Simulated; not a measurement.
# A two-dimensional sheet of WSe₂ of the 1H type: a line through an energy map, part 2 of 2

How does the energy of a two-dimensional sheet of WSe₂ of the 1H type (3 atoms in the cell) vary with thickness: height of Se2 above Se3, all heights scaled alike, at lattice constant a of the sheet (both vectors scaled alike) = 3.154 Å?

DFT PBE+D3(BJ), scalar-relativistic, plane waves, PAW. Earlier steps stand in the parts before.

## 5. The run at (3.154 Å, 3.369 Å)

Input file input.yaml:

```yaml
crystal:
  lattice:
    - [3.154, 0.0, 0.0]
    - [-1.577, 2.7314441235, 0.0]
    - [0.0, 0.0, 32.0]
  atoms:
    - { symbol: W, position: [0.0, 0.0, 0.5] }
    - { symbol: Se, position: [0.3333333333, 0.6666666667, 0.552640625] }
    - { symbol: Se, position: [0.3333333333, 0.6666666667, 0.447359375] }
  periodic: [true, true, false]
basis:
  ecutwfc: 420
kpoints:
  mp_grid: { grid: [9, 9, 1] }
hamiltonian:
  xc: pbe
  pseudopotentials: { kind: paw, paw: { folder: soft_1 } }
  dispersion: d3bj
scf:
  occupations: { method: gaussian, width: 0.02 }
output:
  forces: true
  stress: true
  eigenvalues: true
```

The run is started by

```bash
> dft run input.yaml --threads 1 --pin off --max-ram 3072MiB --backend cpu --events-out ev --progress --plain --runs-dir out
```

Output:

```text
Warning: RAYON_NUM_THREADS=1 ignored (pool sized by the plan → 1); use --threads N
Engine: dft, aarch64-unknown-linux-gnu
Pseudopotentials: kind: paw
Pseudopotential: W, paw, valence charge 14, recommended cutoff 420 eV (normal), <dir>
Pseudopotential: Se, paw, valence charge 16, recommended cutoff 420 eV (normal), <dir>
Functional definition: PBE
  parameter kappa = 0.804
  parameter beta = 0.06672455060314922
  exchange = pbe_x(kappa = kappa, mu = beta*pi^2/3)
  correlation = pbe_c(beta = beta)
Crystal: 3 atoms, lattice volume = 275.679 Å³
Basis set: ecut = 420 eV, 5315 PW (Γ), exchange–correlation on 48×48×432 points (8 copies of the dense FFT grid, shifted against one another)
Bands: 28, of which v1, the nominal top of the filled ones, is band 23 counted from 1 (22 counted from 0)
Symmetry: 12 space group operations
Space group: P-6m2 (ITA 187), of the structure as read, at distance tolerance 6.5e-5 Å
k-points: 12 of 81 (time reversal used)
Non-local potential: W, projectors of the file, l = 0: 3, l = 1: 2, l = 2: 2, l = 3: 1
Non-local potential: Se, projectors of the file, l = 0: 2, l = 1: 2, l = 2: 3, l = 3: 1
PAW form: soft (Blöchl's): semilocal exchange-correlation on the pseudo side does not see the compensation charge
PAW one-centre angular grid: W, 590 points (default); XC on 64 Gauss nodes
PAW one-centre angular grid: Se, 590 points (default); XC on 64 Gauss nodes
Initial density: superposition of atomic densities (neutral atoms: chi_scale 0, normalization atom)
Initial wavefunctions: pseudopotential atomic-orbital guess
Functional: x = pbe(κ = 0.804, μ = 0.2195149727645171), c = pbe(β = 0.06672455060314922)
SCF iter   1: F=—  HF=-21326.973521 eV  |F-HF|=—  |Δ(HF+E_count)|=         —  Δρ=1.58e-2  dr2=1.65e0  ethr=3.10e-3  ⟨swp⟩=16.0  Hψ=2535  notcnv=0
preconditioner: auto → Resta (q_TF=auto, 2.024 Å⁻¹)  ε∞=2.0  [insulator: Δε(μ)=1.939 eV  Ē_g=9.529 eV  σ=0.020 eV  W_gap=1.00  n_scr=20 (ndim 8)  ℏωp=9.5 eV  f_vac=0.770  D(μ)=0.00/eV (n_scr^D=0)  ε∞_Penn≈2.0  vacuum switching on, ρ_ref=6.6e-3 e/Å³]
SCF iter   2: F=—  HF=-21326.676066 eV  |F-HF|=—  |Δ(HF+E_count)|=   2.97e-1  Δρ=1.13e-2  dr2=5.99e-1  ethr=3.10e-3  ⟨swp⟩=3.7  Hψ=664  notcnv=0  defer=12
SCF iter   3: F=—  HF=-21326.618315 eV  |F-HF|=—  |Δ(HF+E_count)|=   5.78e-2  Δρ=5.79e-3  dr2=3.00e-1  ethr=1.30e-3  ⟨swp⟩=3.7  Hψ=628  notcnv=0  defer=12
SCF iter   4: F=—  HF=-21326.575697 eV  |F-HF|=—  |Δ(HF+E_count)|=   4.26e-2  Δρ=1.89e-3  dr2=5.74e-3  ethr=6.52e-4  ⟨swp⟩=3.1  Hψ=592  notcnv=0  defer=12
SCF iter   5: F=—  HF=-21326.575823 eV  |F-HF|=—  |Δ(HF+E_count)|=   1.26e-4  Δρ=3.82e-4  dr2=2.49e-4  ethr=1.25e-5  ⟨swp⟩=4.0  Hψ=846  notcnv=0  defer=12
SCF iter   6: F=—  HF=-21326.575922 eV  |F-HF|=—  |Δ(HF+E_count)|=   9.94e-5  Δρ=1.60e-4  dr2=7.91e-5  ethr=5.41e-7  ⟨swp⟩=3.5  Hψ=757  notcnv=0  defer=12
SCF iter   7: F=—  HF=-21326.575885 eV  |F-HF|=—  |Δ(HF+E_count)|=   3.71e-5  Δρ=5.29e-5  dr2=9.41e-6  ethr=1.72e-7  ⟨swp⟩=3.2  Hψ=687  notcnv=0  defer=12
SCF iter   8: F=—  HF=-21326.575882 eV  |F-HF|=—  |Δ(HF+E_count)|=   3.23e-6  Δρ=1.01e-5  dr2=2.84e-7  ethr=2.04e-8  ⟨swp⟩=3.1  Hψ=708  notcnv=0  defer=12
SCF iter   9: F=-21326.575882 eV  HF=-21326.575882 eV  |F-HF|=1.18e-8  |Δ(HF+E_count)|=   4.17e-8  Δρ=2.61e-6  dr2=2.13e-8  ethr=2.17e-10  ⟨swp⟩=21.1  Hψ=2209  notcnv=0
SCF 1 converged in 9 iterations: F = -21326.575882 eV  dr2 = 2.13e-8
SCF converged after 9 iterations
Free energy (F): -21326.575882 eV
Harris-Foulkes:  -21326.575882 eV  (|F-HF|=1.18e-8)
Internal energy: -21326.575882 eV  (E = F + TS)
E sigma→0 (E₀):  -21326.575882 eV
Fermi energy:    -4.138041 eV
--- Per-component energies (eV) ---
  E_band       = -1654.470436
  E_kinetic    = 651.447242
  E_local      = -145270.115563  (includes V_loc(G=0)·N_el)
  E_nonlocal   = -734.222343
  E_hartree    = 72326.240872
  E_xc         = -441.403621
  E_vxc        = -416.819390  (∫ρ·V_xc dr)
  E_paw        = -12837.421055  (= ΣΔE_a)
  E_vpaw       = -537.240940  (= ΣTr[D̂ρ^β])
  E_aug_tail   = -0.000566  (compensation charges beyond the density's cutoff)
  E_ewald      = 64979.999859
  E_disp       = -1.100707  (pairwise vdW)
  E_smearing   = -0.000000  (= −TS)
  E_closure    = 0.000000  (closes the sum)
  Σ components = -21326.575882   (vs F -21326.575882, Δ=0.00e0)
--- Forces (eV/Å), atoms counted from 1 ---
  atom   1  W      0.00000000     0.00000000     0.00000000
  atom   2  Se    -0.00000000    -0.00000000     0.98326587
  atom   3  Se     0.00000000    -0.00000000    -0.98326587
  max |Σ_I F_I| component: 1.11e-16 eV/Å
--- 2D stress c σ (N/m, compression-positive) ---
        9.461453      -0.000000       0.000000
        0.000000       9.461453       0.000000
        0.000000       0.000000       0.000000
  P = ½ c Tr σ = 9.4615 N/m
--- Band table (eV; the first three rows and the last of 12) ---
  k-point 0: bands = ["-78.7374", "-52.5473", "-52.5473", "-52.5466", "-52.5466", "-52.5138", "-52.5138", "-52.5125", "-52.5125", "-52.5013", "-52.4992", "-43.1192", "-42.8405", "-42.8405", "-20.3487", "-18.9979", "-11.7167", "-7.6117", "-7.2100", "-7.2100", "-5.9153", "-5.9153", "-5.7632", "-1.5292 (-1.5292°)", "-1.5292 (-1.5292°)", "-1.3705", "-1.3705", "-0.6028"]
  k-point 1: bands = ["-78.7352", "-52.5472", "-52.5468", "-52.5464", "-52.5457", "-52.5140", "-52.5139", "-52.5130", "-52.5125", "-52.5009", "-52.4988", "-43.1099", "-42.8850", "-42.8506", "-20.1281", "-18.8832", "-11.4405", "-7.9294", "-7.7993", "-6.9909", "-6.2690", "-6.0437", "-5.7601", "-2.2672", "-1.9479", "-1.6516 (-1.6516°)", "-1.1960", "-0.2220"]
  k-point 2: bands = ["-78.7295", "-52.5472", "-52.5469", "-52.5442", "-52.5436", "-52.5145", "-52.5143", "-52.5143", "-52.5128", "-52.4999", "-52.4976", "-43.0863", "-42.9960", "-42.8762", "-19.5147", "-18.5654", "-10.7558", "-9.0339", "-8.7157", "-6.9709", "-6.6439", "-6.4336", "-6.0299", "-3.0772", "-2.1327", "-1.9767", "-0.6228", "0.4488"]
  k-point 11: bands = ["-78.7159", "-52.5445", "-52.5425", "-52.5424", "-52.5421", "-52.5170", "-52.5160", "-52.5146", "-52.5141", "-52.4976", "-52.4949", "-43.1171", "-43.0789", "-43.0294", "-17.5136", "-17.4578", "-10.8853", "-10.6500", "-9.7279", "-8.8026", "-8.6068", "-7.5907", "-4.9868", "-2.8180", "-2.2928", "-1.0706", "0.7660", "0.9057"]
  ° read free of the cell's end (the report's vacuum.weakly_bound_levels)
```

Wall time 11 s (1 thread of Arm Neoverse V2, shared host); peak memory 0.44 GiB.

Read from this run: gap on the mesh 1.70 eV; ionisation potential 4.99 eV; electron affinity 3.29 eV.

## 6. The run at (3.154 Å, 3.485 Å)

Changes to input.yaml since step 5:

```diff
@@ -7,4 +7,4 @@
     - { symbol: W, position: [0.0, 0.0, 0.5] }
-    - { symbol: Se, position: [0.3333333333, 0.6666666667, 0.552640625] }
-    - { symbol: Se, position: [0.3333333333, 0.6666666667, 0.447359375] }
+    - { symbol: Se, position: [0.3333333333, 0.6666666667, 0.554453125] }
+    - { symbol: Se, position: [0.3333333333, 0.6666666667, 0.445546875] }
   periodic: [true, true, false]
```

The run is started by

```bash
> dft run input.yaml --threads 1 --pin off --max-ram 3072MiB --backend cpu --events-out ev --progress --plain --runs-dir out
```

Output:

```text
Warning: RAYON_NUM_THREADS=1 ignored (pool sized by the plan → 1); use --threads N
[... 9 set-up lines as earlier in the session ...]
Crystal: 3 atoms, lattice volume = 275.679 Å³
Basis set: ecut = 420 eV, 5315 PW (Γ), exchange–correlation on 48×48×432 points (8 copies of the dense FFT grid, shifted against one another)
Bands: 28, of which v1, the nominal top of the filled ones, is band 23 counted from 1 (22 counted from 0)
[... 2 set-up lines as earlier in the session ...]
k-points: 12 of 81 (time reversal used)
[... 8 set-up lines as earlier in the session ...]
SCF iter   1: F=—  HF=-21327.014175 eV  |F-HF|=—  |Δ(HF+E_count)|=         —  Δρ=1.55e-2  dr2=1.64e0  ethr=3.10e-3  ⟨swp⟩=16.0  Hψ=2543  notcnv=0
preconditioner: auto → Resta (q_TF=auto, 2.024 Å⁻¹)  ε∞=2.0  [insulator: Δε(μ)=1.730 eV  Ē_g=9.282 eV  σ=0.020 eV  W_gap=1.00  n_scr=20 (ndim 8)  ℏωp=9.5 eV  f_vac=0.767  D(μ)=0.00/eV (n_scr^D=0)  ε∞_Penn≈2.0  vacuum switching on, ρ_ref=6.2e-3 e/Å³]
SCF iter   2: F=—  HF=-21326.722825 eV  |F-HF|=—  |Δ(HF+E_count)|=   2.91e-1  Δρ=1.14e-2  dr2=6.46e-1  ethr=3.10e-3  ⟨swp⟩=3.3  Hψ=642  notcnv=0  defer=12
SCF iter   3: F=—  HF=-21326.674812 eV  |F-HF|=—  |Δ(HF+E_count)|=   4.80e-2  Δρ=6.13e-3  dr2=3.90e-1  ethr=1.40e-3  ⟨swp⟩=3.6  Hψ=595  notcnv=0  defer=12
SCF iter   4: F=—  HF=-21326.623350 eV  |F-HF|=—  |Δ(HF+E_count)|=   5.15e-2  Δρ=1.97e-3  dr2=6.89e-3  ethr=8.48e-4  ⟨swp⟩=2.7  Hψ=554  notcnv=0  defer=12
SCF iter   5: F=—  HF=-21326.624777 eV  |F-HF|=—  |Δ(HF+E_count)|=   1.43e-3  Δρ=4.37e-4  dr2=5.17e-4  ethr=1.50e-5  ⟨swp⟩=3.6  Hψ=822  notcnv=0  defer=12
SCF iter   6: F=—  HF=-21326.624676 eV  |F-HF|=—  |Δ(HF+E_count)|=   1.01e-4  Δρ=1.23e-4  dr2=4.10e-5  ethr=1.12e-6  ⟨swp⟩=3.6  Hψ=754  notcnv=0  defer=12
SCF iter   7: F=—  HF=-21326.624659 eV  |F-HF|=—  |Δ(HF+E_count)|=   1.68e-5  Δρ=4.38e-5  dr2=7.42e-6  ethr=8.91e-8  ⟨swp⟩=3.8  Hψ=726  notcnv=0  defer=12
SCF iter   8: F=—  HF=-21326.624658 eV  |F-HF|=—  |Δ(HF+E_count)|=   1.22e-6  Δρ=6.71e-6  dr2=1.10e-7  ethr=1.61e-8  ⟨swp⟩=3.9  Hψ=817  notcnv=0  defer=12
SCF iter   9: F=-21326.624658 eV  HF=-21326.624658 eV  |F-HF|=2.74e-9  |Δ(HF+E_count)|=   1.39e-7  Δρ=1.84e-6  dr2=1.00e-8  ethr=2.17e-10  ⟨swp⟩=19.9  Hψ=2091  notcnv=0
SCF 1 converged in 9 iterations: F = -21326.624658 eV  dr2 = 1.00e-8
SCF converged after 9 iterations
Free energy (F): -21326.624658 eV
Harris-Foulkes:  -21326.624658 eV  (|F-HF|=2.74e-9)
Internal energy: -21326.624658 eV  (E = F + TS)
E sigma→0 (E₀):  -21326.624658 eV
Fermi energy:    -4.165432 eV
--- Per-component energies (eV) ---
  E_band       = -1649.925694
  E_kinetic    = 648.110637
  E_local      = -144130.737914  (includes V_loc(G=0)·N_el)
  E_nonlocal   = -733.992608
  E_hartree    = 71759.703727
  E_xc         = -440.144152
  E_vxc        = -415.172622  (∫ρ·V_xc dr)
  E_paw        = -12837.482726  (= ΣΔE_a)
  E_vpaw       = -537.527020  (= ΣTr[D̂ρ^β])
  E_aug_tail   = -0.000571  (compensation charges beyond the density's cutoff)
  E_ewald      = 64409.005368
  E_disp       = -1.086418  (pairwise vdW)
  E_smearing   = -0.000000  (= −TS)
  E_closure    = -0.000000  (closes the sum)
  Σ components = -21326.624658   (vs F -21326.624658, Δ=0.00e0)
--- Forces (eV/Å), atoms counted from 1 ---
  atom   1  W      0.00000000     0.00000000     0.00000000
  atom   2  Se    -0.00000000    -0.00000000    -0.11420748
  atom   3  Se    -0.00000000    -0.00000000     0.11420748
  max |Σ_I F_I| component: 9.48e-17 eV/Å
--- 2D stress c σ (N/m, compression-positive) ---
        6.828644      -0.000000       0.000000
       -0.000000       6.828644       0.000000
        0.000000       0.000000       0.000000
  P = ½ c Tr σ = 6.8286 N/m
--- Band table (eV; the first three rows and the last of 12) ---
  k-point 0: bands = ["-78.7371", "-52.4773", "-52.4773", "-52.4768", "-52.4768", "-52.4491", "-52.4491", "-52.4482", "-52.4482", "-52.4395", "-52.4382", "-43.0889", "-42.8015", "-42.8015", "-20.1023", "-18.9357", "-11.5662", "-7.6941", "-6.8520", "-6.8520", "-5.8809", "-5.6076", "-5.6076", "-1.5027 (-1.5027°)", "-1.5027 (-1.5027°)", "-1.4634", "-1.4634", "-0.6413"]
  k-point 1: bands = ["-78.7349", "-52.4772", "-52.4770", "-52.4764", "-52.4760", "-52.4494", "-52.4492", "-52.4487", "-52.4483", "-52.4391", "-52.4378", "-43.0804", "-42.8444", "-42.8114", "-19.8864", "-18.8121", "-11.2856", "-7.9213", "-7.4493", "-6.6364", "-5.9588", "-5.8541", "-5.8477", "-2.3747", "-1.9447", "-1.7305 (-1.7305°)", "-1.2064", "-0.2603"]
  k-point 2: bands = ["-78.7294", "-52.4773", "-52.4771", "-52.4742", "-52.4739", "-52.4499", "-52.4499", "-52.4495", "-52.4485", "-52.4381", "-52.4366", "-43.0587", "-42.9514", "-42.8364", "-19.2837", "-18.4682", "-10.5762", "-8.7378", "-8.5739", "-6.6550", "-6.6409", "-6.0979", "-6.0251", "-3.2119", "-2.1747", "-2.0243", "-0.7198", "0.4045"]
  k-point 11: bands = ["-78.7160", "-52.4743", "-52.4728", "-52.4727", "-52.4725", "-52.4519", "-52.4514", "-52.4503", "-52.4498", "-52.4358", "-52.4340", "-43.0657", "-43.0350", "-43.0065", "-17.3252", "-17.2397", "-10.6051", "-10.4508", "-9.5315", "-8.6294", "-8.5531", "-7.6138", "-4.9140", "-2.6222", "-2.4876", "-1.2437", "0.5796", "0.7017"]
  ° read free of the cell's end (the report's vacuum.weakly_bound_levels)
```

It took 11 s on 1 thread of Arm Neoverse V2, shared host; peak memory 0.44 GiB.

This gives gap on the mesh 1.50 eV; ionisation potential 4.91 eV; electron affinity 3.42 eV.

## 7. Point (3.154 Å, 3.544 Å)

Changes to input.yaml since step 6:

```diff
@@ -7,4 +7,4 @@
     - { symbol: W, position: [0.0, 0.0, 0.5] }
-    - { symbol: Se, position: [0.3333333333, 0.6666666667, 0.554453125] }
-    - { symbol: Se, position: [0.3333333333, 0.6666666667, 0.445546875] }
+    - { symbol: Se, position: [0.3333333333, 0.6666666667, 0.555375] }
+    - { symbol: Se, position: [0.3333333333, 0.6666666667, 0.444625] }
   periodic: [true, true, false]
```

The run is started by

```bash
> dft run input.yaml --threads 1 --pin off --max-ram 3072MiB --backend cpu --events-out ev --progress --plain --runs-dir out
```

Output:

```text
Warning: RAYON_NUM_THREADS=1 ignored (pool sized by the plan → 1); use --threads N
[... 9 set-up lines as earlier in the session ...]
Crystal: 3 atoms, lattice volume = 275.679 Å³
Basis set: ecut = 420 eV, 5315 PW (Γ), exchange–correlation on 48×48×432 points (8 copies of the dense FFT grid, shifted against one another)
Bands: 28, of which v1, the nominal top of the filled ones, is band 23 counted from 1 (22 counted from 0)
[... 2 set-up lines as earlier in the session ...]
k-points: 12 of 81 (time reversal used)
[... 8 set-up lines as earlier in the session ...]
SCF iter   1: F=—  HF=-21326.996833 eV  |F-HF|=—  |Δ(HF+E_count)|=         —  Δρ=1.55e-2  dr2=1.64e0  ethr=3.10e-3  ⟨swp⟩=15.6  Hψ=2497  notcnv=0
preconditioner: auto → Resta (q_TF=auto, 2.024 Å⁻¹)  ε∞=2.1  [insulator: Δε(μ)=1.631 eV  Ē_g=9.155 eV  σ=0.020 eV  W_gap=1.00  n_scr=20 (ndim 8)  ℏωp=9.5 eV  f_vac=0.766  D(μ)=0.00/eV (n_scr^D=0)  ε∞_Penn≈2.1  vacuum switching on, ρ_ref=6.1e-3 e/Å³]
SCF iter   2: F=—  HF=-21326.708256 eV  |F-HF|=—  |Δ(HF+E_count)|=   2.89e-1  Δρ=1.14e-2  dr2=6.80e-1  ethr=3.10e-3  ⟨swp⟩=3.3  Hψ=668  notcnv=0  defer=12
SCF iter   3: F=—  HF=-21326.661884 eV  |F-HF|=—  |Δ(HF+E_count)|=   4.64e-2  Δρ=6.39e-3  dr2=4.54e-1  ethr=1.48e-3  ⟨swp⟩=3.5  Hψ=613  notcnv=0  defer=12
SCF iter   4: F=—  HF=-21326.603420 eV  |F-HF|=—  |Δ(HF+E_count)|=   5.85e-2  Δρ=2.03e-3  dr2=8.23e-3  ethr=9.87e-4  ⟨swp⟩=2.8  Hψ=562  notcnv=0  defer=12
SCF iter   5: F=—  HF=-21326.603146 eV  |F-HF|=—  |Δ(HF+E_count)|=   2.74e-4  Δρ=4.56e-4  dr2=4.81e-4  ethr=1.79e-5  ⟨swp⟩=4.2  Hψ=870  notcnv=0  defer=12
SCF iter   6: F=—  HF=-21326.603157 eV  |F-HF|=—  |Δ(HF+E_count)|=   1.18e-5  Δρ=1.67e-4  dr2=8.98e-5  ethr=1.05e-6  ⟨swp⟩=3.2  Hψ=748  notcnv=0  defer=12
SCF iter   7: F=—  HF=-21326.603107 eV  |F-HF|=—  |Δ(HF+E_count)|=   5.07e-5  Δρ=6.79e-5  dr2=1.81e-5  ethr=1.95e-7  ⟨swp⟩=3.7  Hψ=711  notcnv=0  defer=12
SCF iter   8: F=—  HF=-21326.603102 eV  |F-HF|=—  |Δ(HF+E_count)|=   4.96e-6  Δρ=1.52e-5  dr2=7.27e-7  ethr=3.93e-8  ⟨swp⟩=3.4  Hψ=681  notcnv=0  defer=12
SCF iter   9: F=-21326.603101 eV  HF=-21326.603102 eV  |F-HF|=4.61e-8  |Δ(HF+E_count)|=   1.69e-7  Δρ=4.13e-6  dr2=6.22e-8  ethr=2.17e-10  ⟨swp⟩=20.8  Hψ=2296  notcnv=0
SCF 1 converged in 9 iterations: F = -21326.603101 eV  dr2 = 6.22e-8
SCF converged after 9 iterations
Free energy (F): -21326.603101 eV
Harris-Foulkes:  -21326.603102 eV  (|F-HF|=4.61e-8)
Internal energy: -21326.603101 eV  (E = F + TS)
E sigma→0 (E₀):  -21326.603101 eV
Fermi energy:    -4.185301 eV
--- Per-component energies (eV) ---
  E_band       = -1647.847660
  E_kinetic    = 646.532614
  E_local      = -143549.774856  (includes V_loc(G=0)·N_el)
  E_nonlocal   = -733.875943
  E_hartree    = 71470.653150
  E_xc         = -439.530815
  E_vxc        = -414.369255  (∫ρ·V_xc dr)
  E_paw        = -12837.514099  (= ΣΔE_a)
  E_vpaw       = -537.665063  (= ΣTr[D̂ρ^β])
  E_aug_tail   = -0.000578  (compensation charges beyond the density's cutoff)
  E_ewald      = 64117.986589
  E_disp       = -1.079163  (pairwise vdW)
  E_smearing   = -0.000000  (= −TS)
  E_closure    = 0.000000  (closes the sum)
  Σ components = -21326.603101   (vs F -21326.603101, Δ=0.00e0)
--- Forces (eV/Å), atoms counted from 1 ---
  atom   1  W      0.00000000     0.00000000     0.00000000
  atom   2  Se     0.00000000    -0.00000000    -0.60972500
  atom   3  Se    -0.00000000    -0.00000000     0.60972500
  max |Σ_I F_I| component: 1.11e-16 eV/Å
--- 2D stress c σ (N/m, compression-positive) ---
        5.665315      -0.000000       0.000000
       -0.000000       5.665315       0.000000
        0.000000       0.000000       0.000000
  P = ½ c Tr σ = 5.6653 N/m
--- Band table (eV; the first three rows and the last of 12) ---
  k-point 0: bands = ["-78.7415", "-52.4464", "-52.4464", "-52.4460", "-52.4460", "-52.4210", "-52.4210", "-52.4202", "-52.4202", "-52.4129", "-52.4119", "-43.0795", "-42.7880", "-42.7880", "-19.9865", "-18.9039", "-11.4985", "-7.7327", "-6.6853", "-6.6853", "-5.9394", "-5.4592", "-5.4592", "-1.5081 (-1.5081°)", "-1.5081 (-1.5081°)", "-1.4947", "-1.4947", "-0.6642"]
  k-point 1: bands = ["-78.7393", "-52.4463", "-52.4461", "-52.4455", "-52.4452", "-52.4212", "-52.4211", "-52.4207", "-52.4203", "-52.4125", "-52.4114", "-43.0714", "-42.8301", "-42.7977", "-19.7729", "-18.7762", "-11.2160", "-7.9238", "-7.2844", "-6.4708", "-5.8918", "-5.8088", "-5.7542", "-2.4287", "-1.9488", "-1.7695", "-1.2171", "-0.2822"]
  k-point 2: bands = ["-78.7339", "-52.4464", "-52.4462", "-52.4434", "-52.4430", "-52.4219", "-52.4219", "-52.4214", "-52.4205", "-52.4115", "-52.4103", "-43.0506", "-42.9354", "-42.8224", "-19.1753", "-18.4203", "-10.4967", "-8.5943", "-8.5092", "-6.6324", "-6.5015", "-6.0247", "-5.9399", "-3.2808", "-2.1977", "-2.0544", "-0.7727", "0.3772"]
  k-point 11: bands = ["-78.7206", "-52.4433", "-52.4420", "-52.4419", "-52.4417", "-52.4236", "-52.4233", "-52.4223", "-52.4218", "-52.4092", "-52.4076", "-43.0467", "-43.0192", "-43.0006", "-17.2341", "-17.1389", "-10.4685", "-10.3517", "-9.4369", "-8.5456", "-8.5246", "-7.6206", "-4.8869", "-2.5858", "-2.5438", "-1.3372", "0.4770", "0.6060"]
  ° read free of the cell's end (the report's vacuum.weakly_bound_levels)
```

Wall time 11 s (1 thread of Arm Neoverse V2, shared host); peak memory 0.44 GiB.

This gives gap on the mesh 1.40 eV; ionisation potential 4.89 eV; electron affinity 3.48 eV.

## 8. Results

The summary covers parts 1 to 2.

| thickness: height of Se2 above Se3, all heights scaled alike (Å) | step | energy (meV/atom) | slope (meV/atom per Å) | band gap on the k-mesh (eV) |
| --- | --- | --- | --- | --- |
| 3.194 | 3 | 130 | −993 | 1.93 |
| 3.252 | 4 | 79 | −756 | 1.92 |
| 3.310 | – | 42 | −536 | 1.81 |
| 3.369 | 5 | 16 | −328 | 1.70 |
| 3.427 | – | 2.8 | −138 | 1.60 |
| 3.485 | 6 | 0 | 38 | 1.50 |
| 3.544 | 7 | 7 | 203 | 1.40 |

Energies count from the lowest point of the line. Rows without a step come from runs not printed here or follow by symmetry. Slopes come from the forces (and the stress, where the cell changes), not from differences of energies.

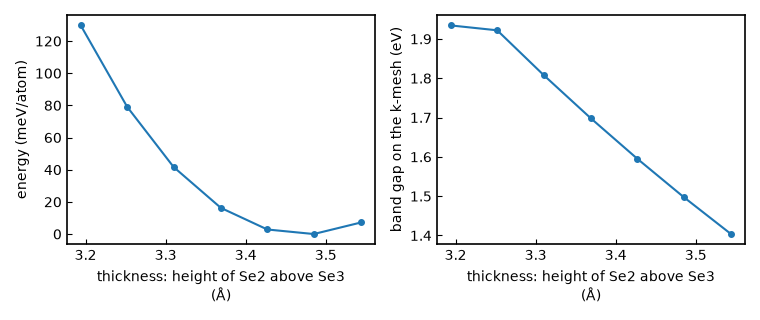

Energy and band gap on the k-mesh along the line.

What this shows: Along the line the energy is lowest at 3.485 Å. Energies and slopes round the minimum, fitted together, put the minimum at 3.4720 Å, with a curvature of about 3000 meV/atom per Å². The highest point computed, at 3.194 Å, lies 130 meV/atom above the lowest. This is one cut through a surface in two coordinates; the map's lowest point lies off it. These runs have no spin-orbit coupling; with W it would split and shift bands.

These are semilocal Kohn-Sham gaps, which aren't the measured quantity. Such gaps usually fall short of the measured ones.
